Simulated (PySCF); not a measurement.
# C4H6B2O: NMR shifts at several levels of theory

Aim: compute the NMR shifts of C4H6B2O (`BOBC#CC=C`) at several levels, and see how far they spread and what each costs.

The runs use PySCF 2.14.0, with density-fitted response routines of our own; the level of theory stands in each step. All values are computed, except where a source is named. Atoms are numbered from 0 throughout.

## 1. The molecule as given

13 atoms, charge 0, multiplicity 1; geometry from: GFN2-xTB. The atoms were then displaced at random by about 0.01 Å, so the start is not that level's minimum.

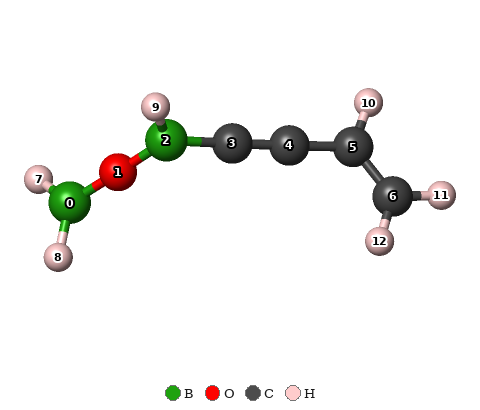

As it starts; boron green, oxygen red, carbon dark grey, hydrogen pink, atoms numbered; sticks join atoms by distance.

## 2. Relaxing the molecule at PBE0-D3(BJ)/def2-SVP

The job: settings as JSON, then the geometry in Å.

```
{"job": {"xc": "PBE0", "basis": "def2-SVP", "d3": "d3bj", "grid": 1, "shake": 0.01, "kind": "geom"}, "charge": 0, "multiplicity": 1}
B      3.091640     1.581210     0.231610
O      2.246610     0.702570     0.663790
B      1.410510    -0.208660     1.093680
C      0.176660    -0.535250     0.353480
C     -0.892840    -0.831720    -0.216470
C     -2.085280    -1.179500    -0.869840
C     -3.164010    -0.429980    -0.887340
H      3.953740     1.298840    -0.516550
H      2.947380     2.733530     0.597890
H      1.682740    -0.795630     2.107740
H     -2.063950    -2.148340    -1.359530
H     -4.060640    -0.740460    -1.394190
H     -3.236730     0.536490    -0.398340
```

Started as:

```sh
OMP_NUM_THREADS=1 python probes_run.py task.json out
```

The driver reads the jobs from task.json and runs them one after another.

Output:

```text
step   0  E = -280.39638591  max force = 0.063837
step   1  E = -280.40154234  max force = 0.010301
step   2  E = -280.40250035  max force = 0.007813
step   3  E = -280.40357971  max force = 0.006449
step   4  E = -280.40363829  max force = 0.004359
step   5  E = -280.40385244  max force = 0.000663
step   6  E = -280.40386884  max force = 0.000483
step   7  E = -280.40388719  max force = 0.000320
step   8  E = -280.40389935  max force = 0.000513
step   9  E = -280.40390698  max force = 0.000358
optimisation converged
```

Wall time 60 s (1 thread of Arm Neoverse V1, shared host); peak memory 0.51 GiB.

Step by step:

```tsv
step	energy from step 0 (eV)	largest force component (eV/Å)
0	0.0000	3.2826
1	-0.1403	0.5297
2	-0.1664	0.4018
3	-0.1958	0.3316
4	-0.1973	0.2241
5	-0.2032	0.0341
6	-0.2036	0.0248
7	-0.2041	0.0165
8	-0.2045	0.0264
9	-0.2047	0.0184
```

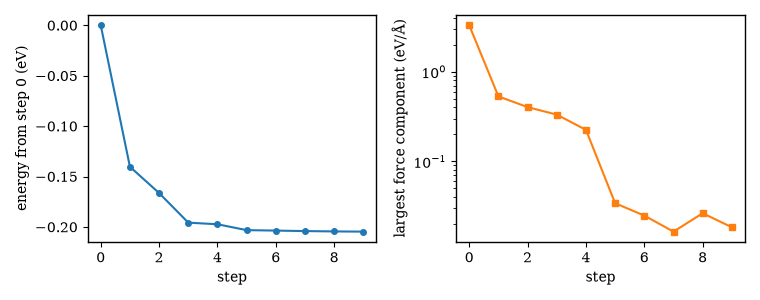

Energy and largest force along the relaxation.

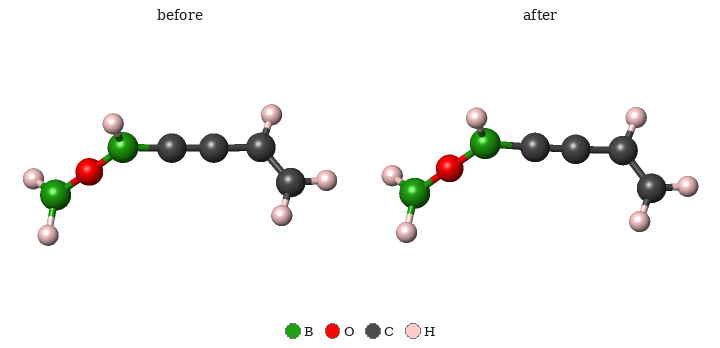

The geometry before (left) and after (right).

Close pairs (by a distance rule), those that changed most:

```tsv
bond	before (Å)	after (Å)	change (Å)
B2–C3	1.475	1.525	+0.049
B0–O1	1.293	1.332	+0.039
B0–H7	1.176	1.210	+0.034
O1–B2	1.309	1.340	+0.031
C5–C6	1.314	1.341	+0.028
C3–C4	1.248	1.224	-0.024
C6–H11	1.076	1.092	+0.016
C4–C5	1.403	1.419	+0.016
```

The final coordinates are the input of the step that follows.

```tsv
at the end point	value
point group (found at 0.08 Å tolerance)	C1
rotational constants (GHz, main isotopes)	9.928, 0.918, 0.869
dipole moment (D)	1.52
```

## 3. NMR shieldings: BP86/pcSseg-1

The job: settings as JSON, then the geometry in Å.

```
{"job": {"kind": "nmr", "xc": "BP86", "basis": "pcSseg-1", "pop": false}, "charge": 0, "multiplicity": 1}
B      3.140284     1.538759     0.360363
O      2.278190     0.604818     0.758493
B      1.402051    -0.331841     1.146114
C      0.123344    -0.575486     0.352576
C     -0.921603    -0.810479    -0.239298
C     -2.124987    -1.109335    -0.930313
C     -3.173082    -0.278101    -1.028625
H      4.023113     1.222481    -0.404822
H      3.012590     2.666284     0.781438
H      1.654083    -0.974413     2.139207
H     -2.174269    -2.102962    -1.392590
H     -4.075463    -0.583627    -1.562509
H     -3.159312     0.716256    -0.575876
```

Method: GIAO BP86/pcSseg-1 NMR shielding, non-relativistic, gas phase.

Output:

```text
coarse grid: 11328 points
cycle   1  E = -280.7208521369  dE =  6.503e-01  |g| = 7.674e-01  |ddm| = 3.495e+00
cycle   2  E = -280.1478502323  dE =  5.730e-01  |g| = 1.803e+00  |ddm| = 1.522e+00
cycle   3  E = -280.8026195019  dE = -6.548e-01  |g| = 3.885e-01  |ddm| = 1.203e+00
cycle   4  E = -280.8340167630  dE = -3.140e-02  |g| = 1.826e-01  |ddm| = 4.333e-01
cycle   5  E = -280.8391586875  dE = -5.142e-03  |g| = 1.264e-01  |ddm| = 2.065e-01
cycle   6  E = -280.8431982675  dE = -4.040e-03  |g| = 1.461e-02  |ddm| = 9.794e-02
cycle   7  E = -280.8432453174  dE = -4.705e-05  |g| = 7.983e-03  |ddm| = 2.292e-02
cycle   8  E = -280.8432604242  dE = -1.511e-05  |g| = 3.051e-03  |ddm| = 9.190e-03
cycle   9  E = -280.8432630128  dE = -2.589e-06  |g| = 1.119e-03  |ddm| = 3.285e-03
final grid: 110688 points
cycle  10  E = -280.9145216804  dE = -3.372e-05  |g| = 8.667e-03  |ddm| = 4.643e-02
cycle  11  E = -280.9144546285  dE =  6.705e-05  |g| = 2.026e-02  |ddm| = 1.722e-02
cycle  12  E = -280.9145349652  dE = -8.034e-05  |g| = 2.997e-03  |ddm| = 1.282e-02
cycle  13  E = -280.9145369275  dE = -1.962e-06  |g| = 1.319e-03  |ddm| = 2.857e-03
cycle  14  E = -280.9145373856  dE = -4.581e-07  |g| = 2.764e-04  |ddm| = 1.057e-03
cycle  15  E = -280.9145374027  dE = -1.710e-08  |g| = 1.270e-04  |ddm| = 3.625e-04
cycle  16  E = -280.9145374074  dE = -4.702e-09  |g| = 4.831e-05  |ddm| = 1.534e-04
cycle  17  E = -280.9145374080  dE = -6.006e-10  |g| = 8.809e-06  |ddm| = 3.955e-05
converged SCF energy = -280.9145374080

GIAO shielding tensors (ppm)
atom      isotropic    diamagn.    paramagn.     s11        s22        s33       span
  0 B       54.524     195.846    -141.321      9.176     51.753    102.643     93.467
  1 O      -16.724     391.046    -407.770   -156.958     39.644     67.141    224.098
  2 B       68.051     199.566    -131.515     35.610     63.213    105.330     69.720
  3 C       73.991     259.521    -185.530      4.598     11.062    206.314    201.717
  4 C       62.564     261.198    -198.633    -25.034     -8.410    221.138    246.172
  5 C       57.238     262.539    -205.301    -48.173     67.741    152.147    200.320
  6 C       45.701     255.405    -209.704    -73.701     51.783    159.021    232.723
  7 H       25.704      29.013      -3.309     25.316     25.658     26.139      0.823
  8 H       25.690      29.563      -3.874     25.325     25.633     26.111      0.786
  9 H       25.975      28.227      -2.252     24.156     25.441     28.329      4.173
 10 H       25.179      29.039      -3.859     22.888     25.317     27.332      4.444
 11 H       25.534      27.165      -1.631     22.521     25.534     28.546      6.024
 12 H       25.355      32.561      -7.206     21.738     25.199     29.130      7.392
```

Run time: 20 s. Hardware: 1 thread of Arm Neoverse V1, shared host; peak memory 0.74 GiB.

The references, computed at this level on geometries of the same kind, shield at (ppm): ¹H TMS 31.27, ¹³C TMS 179.7, ¹⁷O H2O 332.6, ¹¹B BF3·OEt2 95.3. Their shielding less the atom's gives the shift. The references are single molecules in the gas phase, so shifts against H2O, NH3, PH3, H3PO4 or CFCl3 are not on the usual liquid scales and can be off by tens of ppm. Atoms listed in one row are averaged.

```tsv
atoms	environment	σ (ppm)	δ (ppm)
C6	terminal =CH2 carbon	45.7	134.0
C5	alkene CH	57.2	122.5
C4	alkyne carbon	62.6	117.2
C3	alkyne carbon	74.0	105.8
H10	hydrogen on an alkene CH	25.18	6.09
H12	hydrogen on a terminal =CH2 carbon	25.36	5.91
H11	hydrogen on a terminal =CH2 carbon	25.53	5.73
H7, H8	hydrogen on a boron bonded to O	25.70	5.57
H9	hydrogen on a boron bonded to C, O	25.98	5.29
B0	boron bonded to O, 2 H	54.5	40.7
B2	boron bonded to C, O, H	68.1	27.2
O1	oxygen bonded to 2 B	-16.7	349.3
```

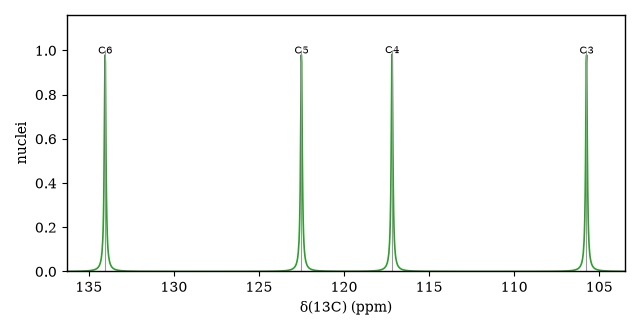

¹³C lines at the computed shifts, without couplings. Lines are broadened to a width of 0.11 ppm (Lorentzian).

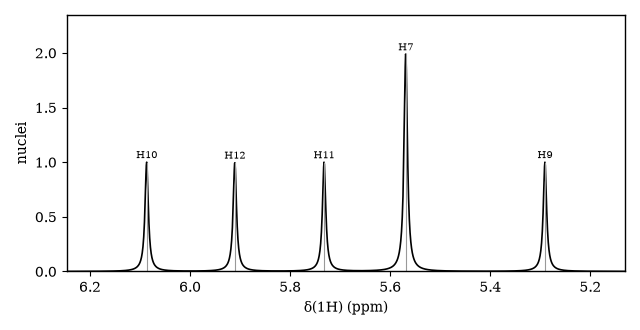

¹H lines at the computed shifts, without couplings. Lines are broadened to a width of 0.01 ppm (Lorentzian).

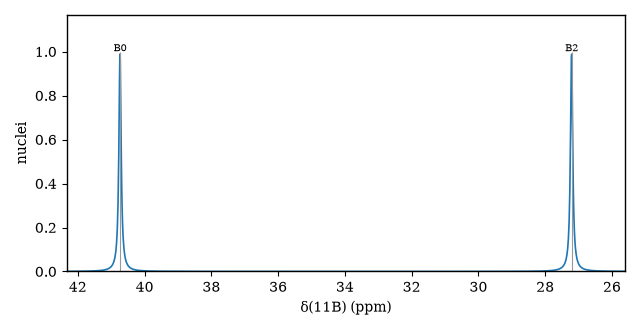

¹¹B lines at the computed shifts, without couplings. Lines are broadened to a width of 0.08 ppm (Lorentzian).

## 4. NMR shieldings: WP04/pcSseg-1

Settings changed since step 3:

```diff
@@ -1,2 +1,2 @@
-{"job": {"kind": "nmr", "xc": "BP86", "basis": "pcSseg-1", "pop": false}, "charge": 0, "multiplicity": 1}
+{"job": {"kind": "nmr", "xc": "WP04", "basis": "pcSseg-1", "pop": false}, "charge": 0, "multiplicity": 1}
 B      3.140284     1.538759     0.360363
```

With the program's defaults for keys left out, this is: GIAO WP04/pcSseg-1 NMR shielding, non-relativistic, gas phase.

Output:

```text
coarse grid: 11328 points
cycle   1  E = -287.4703160457  dE =  7.123e-01  |g| = 9.955e-01  |ddm| = 3.499e+00
cycle   2  E = -286.8940587583  dE =  5.763e-01  |g| = 1.926e+00  |ddm| = 1.569e+00
cycle   3  E = -287.6281444227  dE = -7.341e-01  |g| = 3.366e-01  |ddm| = 1.182e+00
cycle   4  E = -287.6486770790  dE = -2.053e-02  |g| = 1.732e-01  |ddm| = 3.762e-01
cycle   5  E = -287.6528399115  dE = -4.163e-03  |g| = 1.245e-01  |ddm| = 1.834e-01
cycle   6  E = -287.6566961122  dE = -3.856e-03  |g| = 9.404e-03  |ddm| = 8.570e-02
cycle   7  E = -287.6567148318  dE = -1.872e-05  |g| = 4.745e-03  |ddm| = 1.333e-02
cycle   8  E = -287.6567204354  dE = -5.604e-06  |g| = 1.444e-03  |ddm| = 5.109e-03
final grid: 110688 points
cycle   9  E = -287.7334034293  dE = -5.285e-05  |g| = 7.580e-03  |ddm| = 5.027e-02
cycle  10  E = -287.7333750475  dE =  2.838e-05  |g| = 1.319e-02  |ddm| = 1.445e-02
cycle  11  E = -287.7334149621  dE = -3.991e-05  |g| = 3.384e-03  |ddm| = 1.030e-02
cycle  12  E = -287.7334178364  dE = -2.874e-06  |g| = 9.719e-04  |ddm| = 2.781e-03
cycle  13  E = -287.7334180516  dE = -2.152e-07  |g| = 2.305e-04  |ddm| = 7.649e-04
cycle  14  E = -287.7334180634  dE = -1.184e-08  |g| = 9.143e-05  |ddm| = 2.172e-04
cycle  15  E = -287.7334180650  dE = -1.633e-09  |g| = 3.774e-05  |ddm| = 8.043e-05
cycle  16  E = -287.7334180654  dE = -3.481e-10  |g| = 6.159e-06  |ddm| = 3.168e-05
converged SCF energy = -287.7334180654

GIAO shielding tensors (ppm)
atom      isotropic    diamagn.    paramagn.     s11        s22        s33       span
  0 B       55.330     195.236    -139.907     12.471     53.827     99.691     87.220
  1 O       33.686     395.167    -361.481    -84.234     82.121    103.171    187.405
  2 B       66.904     199.672    -132.768     35.483     63.414    101.817     66.334
  3 C       72.508     258.989    -186.482     -0.086      6.312    211.296    211.382
  4 C       63.128     262.068    -198.940    -29.306    -14.039    232.728    262.035
  5 C       49.797     263.322    -213.526    -62.247     65.420    146.217    208.464
  6 C       37.516     256.578    -219.062    -88.245     48.794    151.998    240.243
  7 H       26.837      29.597      -2.760     26.303     26.609     27.598      1.295
  8 H       26.824      30.195      -3.371     26.308     26.614     27.551      1.243
  9 H       26.989      28.878      -1.889     25.052     26.694     29.222      4.170
 10 H       25.842      29.503      -3.661     23.488     25.906     28.130      4.642
 11 H       26.049      27.041      -0.993     23.108     25.875     29.162      6.054
 12 H       25.918      33.531      -7.613     22.332     25.516     29.904      7.571
```

It took 14 s on 1 thread of Arm Neoverse V1, shared host; peak memory 0.8 GiB.

In short: δ C6 134.9, C5 122.6, C4 109.3, C3 99.9, H10 5.72, H12 5.65 ppm.

## 5. NMR shieldings: B3LYP/pcSseg-1

Settings changed since step 4:

```diff
@@ -1,2 +1,2 @@
-{"job": {"kind": "nmr", "xc": "WP04", "basis": "pcSseg-1", "pop": false}, "charge": 0, "multiplicity": 1}
+{"job": {"kind": "nmr", "xc": "B3LYP", "basis": "pcSseg-1", "pop": false}, "charge": 0, "multiplicity": 1}
 B      3.140284     1.538759     0.360363
```

Level: GIAO B3LYP/pcSseg-1 NMR shielding, non-relativistic, gas phase.

Output:

```text
coarse grid: 11328 points
cycle   1  E = -280.7825463103  dE =  7.553e-01  |g| = 7.029e-01  |ddm| = 3.440e+00
cycle   2  E = -280.5491318833  dE =  2.334e-01  |g| = 1.297e+00  |ddm| = 1.166e+00
cycle   3  E = -280.8689229480  dE = -3.198e-01  |g| = 1.963e-01  |ddm| = 8.203e-01
cycle   4  E = -280.8769083135  dE = -7.985e-03  |g| = 8.591e-02  |ddm| = 2.170e-01
cycle   5  E = -280.8782184561  dE = -1.310e-03  |g| = 5.139e-02  |ddm| = 8.708e-02
cycle   6  E = -280.8788619408  dE = -6.435e-04  |g| = 4.088e-03  |ddm| = 3.693e-02
cycle   7  E = -280.8788657446  dE = -3.804e-06  |g| = 1.787e-03  |ddm| = 5.555e-03
final grid: 110688 points
cycle   8  E = -280.9438681132  dE = -3.229e-05  |g| = 4.195e-03  |ddm| = 2.830e-02
cycle   9  E = -280.9438638107  dE =  4.302e-06  |g| = 6.068e-03  |ddm| = 1.017e-02
cycle  10  E = -280.9438726356  dE = -8.825e-06  |g| = 1.443e-03  |ddm| = 5.809e-03
cycle  11  E = -280.9438730759  dE = -4.403e-07  |g| = 3.338e-04  |ddm| = 1.095e-03
cycle  12  E = -280.9438730953  dE = -1.934e-08  |g| = 1.891e-04  |ddm| = 3.346e-04
cycle  13  E = -280.9438731040  dE = -8.759e-09  |g| = 3.164e-05  |ddm| = 1.455e-04
cycle  14  E = -280.9438731043  dE = -2.472e-10  |g| = 1.195e-05  |ddm| = 3.492e-05
converged SCF energy = -280.9438731043

GIAO shielding tensors (ppm)
atom      isotropic    diamagn.    paramagn.     s11        s22        s33       span
  0 B       55.077     194.688    -139.611      8.816     53.046    103.370     94.553
  1 O       -1.358     392.402    -393.760   -144.351     54.808     85.468    229.819
  2 B       67.807     198.415    -130.608     34.064     63.408    105.950     71.887
  3 C       75.153     258.992    -183.838      2.223      8.225    215.013    212.791
  4 C       63.924     262.848    -198.925    -28.931    -10.757    231.458    260.389
  5 C       54.572     261.266    -206.694    -59.467     69.522    153.663    213.130
  6 C       43.162     254.898    -211.736    -82.770     53.983    158.274    241.044
  7 H       26.022      29.162      -3.140     25.528     25.941     26.596      1.068
  8 H       26.008      29.688      -3.679     25.537     25.934     26.555      1.017
  9 H       26.279      28.496      -2.218     24.346     25.840     28.651      4.306
 10 H       25.390      28.935      -3.545     22.988     25.434     27.748      4.760
 11 H       25.706      27.068      -1.362     22.654     25.542     28.922      6.267
 12 H       25.521      32.714      -7.193     21.871     25.206     29.485      7.615
```

Run time: 13 s. Hardware: 1 thread of Arm Neoverse V1, shared host; peak memory 0.84 GiB.

This run: δ C6 136.1, C5 124.7, C4 115.3, C3 104.1, H10 5.99, H12 5.86 ppm.

## 6. NMR shieldings: LDA/pcSseg-1

Settings changed since step 5:

```diff
@@ -1,2 +1,2 @@
-{"job": {"kind": "nmr", "xc": "B3LYP", "basis": "pcSseg-1", "pop": false}, "charge": 0, "multiplicity": 1}
+{"job": {"kind": "nmr", "xc": "LDA", "basis": "pcSseg-1", "pop": false}, "charge": 0, "multiplicity": 1}
 B      3.140284     1.538759     0.360363
```

Level: GIAO LDA/pcSseg-1 NMR shielding, non-relativistic, gas phase.

Output:

```text
coarse grid: 11328 points
cycle   1  E = -278.1604150502  dE =  6.271e-01  |g| = 7.674e-01  |ddm| = 3.530e+00
cycle   2  E = -277.5621252754  dE =  5.983e-01  |g| = 1.839e+00  |ddm| = 1.585e+00
cycle   3  E = -278.2410948001  dE = -6.790e-01  |g| = 4.081e-01  |ddm| = 1.236e+00
cycle   4  E = -278.2761983510  dE = -3.510e-02  |g| = 1.792e-01  |ddm| = 4.392e-01
cycle   5  E = -278.2803196630  dE = -4.121e-03  |g| = 1.370e-01  |ddm| = 2.124e-01
cycle   6  E = -278.2850590201  dE = -4.739e-03  |g| = 1.594e-02  |ddm| = 1.028e-01
cycle   7  E = -278.2851170874  dE = -5.807e-05  |g| = 8.322e-03  |ddm| = 2.376e-02
cycle   8  E = -278.2851329744  dE = -1.589e-05  |g| = 3.433e-03  |ddm| = 9.655e-03
cycle   9  E = -278.2851362755  dE = -3.301e-06  |g| = 1.175e-03  |ddm| = 3.642e-03
final grid: 110688 points
cycle  10  E = -278.3691577319  dE = -3.820e-05  |g| = 4.351e-03  |ddm| = 2.625e-02
cycle  11  E = -278.3691423449  dE =  1.539e-05  |g| = 8.657e-03  |ddm| = 1.087e-02
cycle  12  E = -278.3691614748  dE = -1.913e-05  |g| = 2.471e-03  |ddm| = 7.889e-03
cycle  13  E = -278.3691629642  dE = -1.489e-06  |g| = 6.026e-04  |ddm| = 2.020e-03
cycle  14  E = -278.3691630072  dE = -4.295e-08  |g| = 4.162e-04  |ddm| = 6.737e-04
cycle  15  E = -278.3691630542  dE = -4.708e-08  |g| = 8.167e-05  |ddm| = 3.772e-04
cycle  16  E = -278.3691630562  dE = -1.906e-09  |g| = 3.060e-05  |ddm| = 1.058e-04
cycle  17  E = -278.3691630563  dE = -1.771e-10  |g| = 1.093e-05  |ddm| = 2.429e-05
converged SCF energy = -278.3691630563

GIAO shielding tensors (ppm)
atom      isotropic    diamagn.    paramagn.     s11        s22        s33       span
  0 B       46.710     196.343    -149.633     -6.599     45.296    101.432    108.031
  1 O      -40.524     390.313    -430.836   -196.861     22.443     52.847    249.708
  2 B       62.611     199.284    -136.673     25.520     57.924    104.390     78.870
  3 C       67.561     260.310    -192.749     -3.749      3.166    203.265    207.014
  4 C       56.075     262.661    -206.586    -32.703    -15.398    216.326    249.029
  5 C       52.121     262.817    -210.695    -56.825     59.547    153.642    210.467
  6 C       39.683     255.600    -215.917    -83.604     40.827    161.826    245.430
  7 H       25.024      28.501      -3.477     24.616     24.983     25.473      0.858
  8 H       25.008      29.037      -4.029     24.606     24.948     25.470      0.863
  9 H       25.359      27.686      -2.327     23.627     24.711     27.740      4.113
 10 H       24.593      28.209      -3.616     22.263     24.700     26.815      4.552
 11 H       24.952      26.631      -1.679     21.926     25.003     27.927      6.001
 12 H       24.782      31.915      -7.133     21.132     24.666     28.548      7.416
```

Wall time 16 s (1 thread of Arm Neoverse V1, shared host); peak memory 0.86 GiB.

This run: δ C6 141.0, C5 128.6, C4 124.6, C3 113.2, H10 6.24, H12 6.05 ppm.

## 7. Nuclear shieldings: B97-D/pcSseg-1

Settings changed since step 6:

```diff
@@ -1,2 +1,2 @@
-{"job": {"kind": "nmr", "xc": "LDA", "basis": "pcSseg-1", "pop": false}, "charge": 0, "multiplicity": 1}
+{"job": {"kind": "nmr", "xc": "B97-D", "basis": "pcSseg-1", "pop": false}, "charge": 0, "multiplicity": 1}
 B      3.140284     1.538759     0.360363
```

Level: GIAO B97-D/pcSseg-1 NMR shielding, non-relativistic, gas phase.

Output:

```text
coarse grid: 11328 points
cycle   1  E = -280.5407918893  dE =  6.474e-01  |g| = 7.910e-01  |ddm| = 3.503e+00
cycle   2  E = -279.9236554673  dE =  6.171e-01  |g| = 1.849e+00  |ddm| = 1.574e+00
cycle   3  E = -280.6313227372  dE = -7.077e-01  |g| = 3.706e-01  |ddm| = 1.256e+00
cycle   4  E = -280.6586317750  dE = -2.731e-02  |g| = 1.977e-01  |ddm| = 4.475e-01
cycle   5  E = -280.6655666273  dE = -6.935e-03  |g| = 1.257e-01  |ddm| = 2.172e-01
cycle   6  E = -280.6695716667  dE = -4.005e-03  |g| = 1.410e-02  |ddm| = 9.830e-02
cycle   7  E = -280.6696127383  dE = -4.107e-05  |g| = 8.213e-03  |ddm| = 2.280e-02
cycle   8  E = -280.6696291351  dE = -1.640e-05  |g| = 3.124e-03  |ddm| = 9.710e-03
cycle   9  E = -280.6696317424  dE = -2.607e-06  |g| = 1.242e-03  |ddm| = 3.518e-03
final grid: 110688 points
cycle  10  E = -280.7242936610  dE = -8.592e-05  |g| = 8.776e-03  |ddm| = 6.363e-02
cycle  11  E = -280.7242527088  dE =  4.095e-05  |g| = 1.558e-02  |ddm| = 1.856e-02
cycle  12  E = -280.7243049914  dE = -5.228e-05  |g| = 5.345e-03  |ddm| = 1.362e-02
cycle  13  E = -280.7243125650  dE = -7.574e-06  |g| = 1.309e-03  |ddm| = 4.712e-03
cycle  14  E = -280.7243129331  dE = -3.681e-07  |g| = 4.554e-04  |ddm| = 1.145e-03
cycle  15  E = -280.7243129865  dE = -5.341e-08  |g| = 1.179e-04  |ddm| = 5.434e-04
cycle  16  E = -280.7243129901  dE = -3.585e-09  |g| = 4.414e-05  |ddm| = 1.408e-04
cycle  17  E = -280.7243129905  dE = -4.277e-10  |g| = 2.012e-05  |ddm| = 4.541e-05
converged SCF energy = -280.7243129905

GIAO shielding tensors (ppm)
atom      isotropic    diamagn.    paramagn.     s11        s22        s33       span
  0 B       59.689     195.631    -135.942     18.172     57.402    103.493     85.321
  1 O        4.370     391.769    -387.399   -128.521     57.185     84.445    212.966
  2 B       71.985     199.707    -127.723     41.774     68.091    106.089     64.315
  3 C       78.466     258.586    -180.120     10.552     16.435    208.412    197.860
  4 C       67.345     261.573    -194.229    -19.338     -2.934    224.306    243.644
  5 C       60.974     261.932    -200.958    -41.515     72.439    151.998    193.514
  6 C       49.786     254.592    -204.806    -66.358     57.737    157.978    224.336
  7 H       26.031      29.257      -3.226     25.568     25.968     26.558      0.990
  8 H       26.017      29.816      -3.799     25.574     25.964     26.513      0.939
  9 H       26.285      28.535      -2.250     24.389     25.818     28.649      4.260
 10 H       25.408      29.266      -3.858     23.061     25.631     27.533      4.472
 11 H       25.783      27.170      -1.387     22.830     25.702     28.817      5.987
 12 H       25.593      32.889      -7.296     22.065     25.385     29.329      7.264
```

Run time: 19 s. Hardware: 1 thread of Arm Neoverse V1, shared host; peak memory 0.74 GiB.

Key values: δ C6 129.4, C5 118.2, C4 111.8, C3 100.7, H10 6.00, H12 5.82 ppm.

(Part 1 of 2 ends here.)
